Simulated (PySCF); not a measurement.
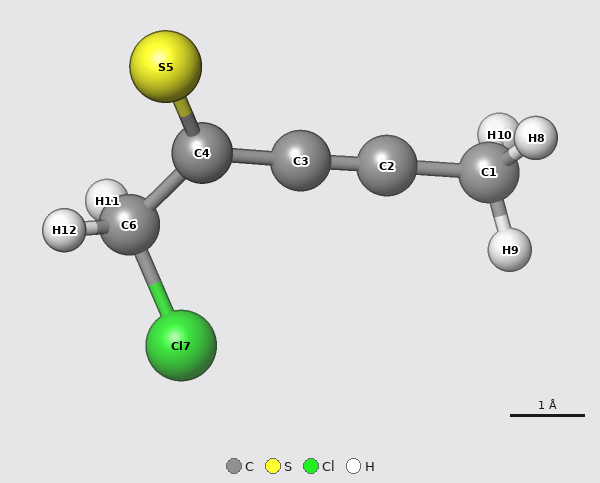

Fig. 1: The structure (ball-and-stick view, seen at a tilt; atoms are numbered from 1 in the order of the input). Bond lengths as drawn: C–C 1.21 to 1.50 Å, C–Cl 1.79 Å, C–H 1.09 Å and C–S 1.64 Å.

## Two runs on C₅H₅ClS

System: C₅H₅ClS, SMILES CC#CC(=S)CCl.
Method of run A: GIAO PBE0/pcSseg-1 NMR shielding, non-relativistic, gas phase (PySCF 2.14.0).

The geometry comes from this level: GFN2-xTB. Text and figures count atoms from 1; the logs count them from 0 in places.

### Input file, run A
```
{"job": {"kind": "nmr", "xc": "PBE0", "basis": "pcSseg-1"}, "charge": 0, "multiplicity": 1}
C      2.445836     0.283999     0.971261
C      1.187472     0.380379     0.285291
C      0.123434     0.440071    -0.285275
C     -1.092289     0.562911    -0.955840
S     -1.304099     1.652998    -2.159457
C     -2.204323    -0.363214    -0.575582
Cl    -2.240778    -0.670781     1.185797
H      2.991505     1.223279     0.887929
H      2.279870     0.051039     2.022907
H      3.042523    -0.512460     0.525523
H     -2.058873    -1.334053    -1.057824
H     -3.169080     0.049867    -0.870757
```

The first line tells a small driver script what to run in PySCF; the rest is the geometry in Å.

Command:
```bash
OMP_NUM_THREADS=1 python <driver script> task.json out
```

Hardware: 1 CPU thread, shared host.

### Output (run A)
```
coarse grid: 11784 points
cycle   1  E = -1051.1720908964  dE =  9.755e-01  |g| = 4.039e-01  |ddm| = 3.820e+00
cycle   2  E = -1051.1113280646  dE =  6.076e-02  |g| = 6.423e-01  |ddm| = 1.410e+00
cycle   3  E = -1051.2134031444  dE = -1.021e-01  |g| = 1.425e-01  |ddm| = 1.045e+00
cycle   4  E = -1051.2184553167  dE = -5.052e-03  |g| = 5.622e-02  |ddm| = 2.619e-01
cycle   5  E = -1051.2192206188  dE = -7.653e-04  |g| = 1.992e-02  |ddm| = 7.676e-02
cycle   6  E = -1051.2192990486  dE = -7.843e-05  |g| = 8.005e-03  |ddm| = 2.472e-02
cycle   7  E = -1051.2193175850  dE = -1.854e-05  |g| = 2.140e-03  |ddm| = 1.168e-02
cycle   8  E = -1051.2193187771  dE = -1.192e-06  |g| = 4.053e-04  |ddm| = 2.684e-03
final grid: 106392 points
cycle   9  E = -1051.2634178900  dE = -1.613e-05  |g| = 9.725e-03  |ddm| = 6.849e-02
cycle  10  E = -1051.2633469242  dE =  7.097e-05  |g| = 1.796e-02  |ddm| = 3.546e-02
cycle  11  E = -1051.2634416789  dE = -9.475e-05  |g| = 2.386e-03  |ddm| = 2.775e-02
cycle  12  E = -1051.2634431409  dE = -1.462e-06  |g| = 4.790e-04  |ddm| = 3.158e-03
cycle  13  E = -1051.2634431802  dE = -3.930e-08  |g| = 2.723e-04  |ddm| = 5.680e-04
cycle  14  E = -1051.2634431981  dE = -1.798e-08  |g| = 4.256e-05  |ddm| = 2.373e-04
cycle  15  E = -1051.2634431985  dE = -3.554e-10  |g| = 1.849e-05  |ddm| = 7.289e-05
converged SCF energy = -1051.2634431985

GIAO shielding tensors (ppm)
atom      isotropic    diamagn.    paramagn.     s11        s22        s33       span
  0 C      179.548     254.417     -74.869    172.801    174.695    191.149     18.348
  1 C       60.401     265.468    -205.066     -3.250     25.501    158.953    162.203
  2 C       92.619     251.086    -158.467      0.448      8.190    269.220    268.772
  3 C      -50.863     261.054    -311.917   -218.271    -67.975    133.656    351.927
  4 S     -622.592    1055.757   -1678.349  -1982.124   -508.009    622.356   2604.480
  5 C      124.164     246.995    -122.831    105.457    122.397    144.638     39.181
  6 Cl     820.225    1146.864    -326.639    616.952    775.059   1068.664    451.712
  7 H       29.038      27.412       1.626     24.154     27.404     35.557     11.404
  8 H       29.240      29.352      -0.112     24.031     27.878     35.811     11.780
  9 H       29.236      28.840       0.396     24.647     27.130     35.931     11.284
 10 H       27.128      28.226      -1.097     22.996     26.103     32.286      9.290
 11 H       27.083      29.312      -2.229     21.074     26.823     33.352     12.279
```

For run B the input was changed thus:
```diff
-"basis": "pcSseg-1"
+"basis": "aug-cc-pVDZ"
+"pop": false
+"scf": {"conv": 1e-08
+"aux": "def2-universal-jkfit"}
```

Predict how the results change.

The total energy of run B is 59.2 kcal/mol lower, which measures the change of settings and not a stability. The dipole moment goes from 2.72 to 2.83 D. Of all shieldings, the largest change is that of S5, by +181.3 ppm. The SCF takes 10 iterations against 15. The basis functions go from 158 to 214.

### Output (run B)
```
final grid: 106392 points
cycle   1  E = -1051.3118884229  dE =  1.011e+00  |g| = 3.869e-01  |ddm| = 1.270e+01
cycle   2  E = -1051.2478227588  dE =  6.407e-02  |g| = 6.300e-01  |ddm| = 3.616e+00
cycle   3  E = -1051.3522097274  dE = -1.044e-01  |g| = 1.341e-01  |ddm| = 1.760e+00
cycle   4  E = -1051.3570944722  dE = -4.885e-03  |g| = 4.963e-02  |ddm| = 4.569e-01
cycle   5  E = -1051.3576805501  dE = -5.861e-04  |g| = 2.020e-02  |ddm| = 1.651e-01
cycle   6  E = -1051.3577664876  dE = -8.594e-05  |g| = 7.845e-03  |ddm| = 6.058e-02
cycle   7  E = -1051.3577852169  dE = -1.873e-05  |g| = 1.593e-03  |ddm| = 2.214e-02
cycle   8  E = -1051.3577859532  dE = -7.362e-07  |g| = 3.350e-04  |ddm| = 5.453e-03
cycle   9  E = -1051.3577859846  dE = -3.147e-08  |g| = 1.091e-04  |ddm| = 1.488e-03
cycle  10  E = -1051.3577859882  dE = -3.606e-09  |g| = 3.766e-05  |ddm| = 4.917e-04
converged SCF energy = -1051.3577859882

GIAO shielding tensors (ppm)
atom      isotropic    diamagn.    paramagn.     s11        s22        s33       span
  0 C      190.165     256.075     -65.911    183.621    185.614    201.259     17.638
  1 C       80.057     254.119    -174.062     23.634     51.863    164.676    141.042
  2 C      111.618     279.147    -167.529     30.210     35.219    269.424    239.213
  3 C      -30.840     199.883    -230.723   -191.069    -47.088    145.636    336.705
  4 S     -441.270    1065.536   -1506.807  -1624.570   -352.016    652.776   2277.346
  5 C      136.836     259.408    -122.572    116.979    137.062    156.467     39.488
  6 Cl     841.669    1145.728    -304.059    661.608    794.140   1069.259    407.651
  7 H       29.143      23.737       5.406     24.503     27.614     35.312     10.809
  8 H       29.352      29.722      -0.370     24.370     28.023     35.662     11.291
  9 H       29.347      27.779       1.568     25.027     27.280     35.735     10.708
 10 H       26.972      32.327      -5.356     22.653     26.093     32.168      9.515
 11 H       26.863      28.153      -1.290     21.181     26.443     32.965     11.784
```

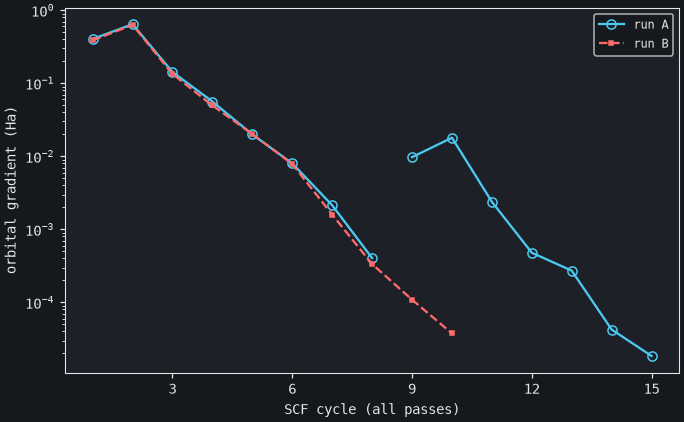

Fig. 2: Convergence of the two runs: orbital gradient against the SCF cycle. A break in a curve parts two SCF passes (coarse and final grid). Run A takes 15 cycles in all, and run B takes 10.

### The two runs side by side

```csv
quantity,run A,run B
outcome,converged,converged
total energy (hartree),−1051.263443,−1051.357786
HOMO (eV),−6.70,−6.68
LUMO (eV),−2.90,−2.90
dipole moment (D),2.72,2.83
shielding of C1 (ppm),179.5,190.2
shielding of C2 (ppm),60.4,80.1
shielding of C3 (ppm),92.6,111.6
shielding of C4 (ppm),−50.9,−30.8
shielding of S5 (ppm),−622.6,−441.3
shielding of C6 (ppm),124.2,136.8
shielding of Cl7 (ppm),820.2,841.7
SCF iterations,15,10
basis functions,158,214
wall time (shared host),42 s,40 s
```

Hardware used for the timed runs behind this: one thread of Intel Xeon at 2.7 GHz. The machines were shared with other jobs.
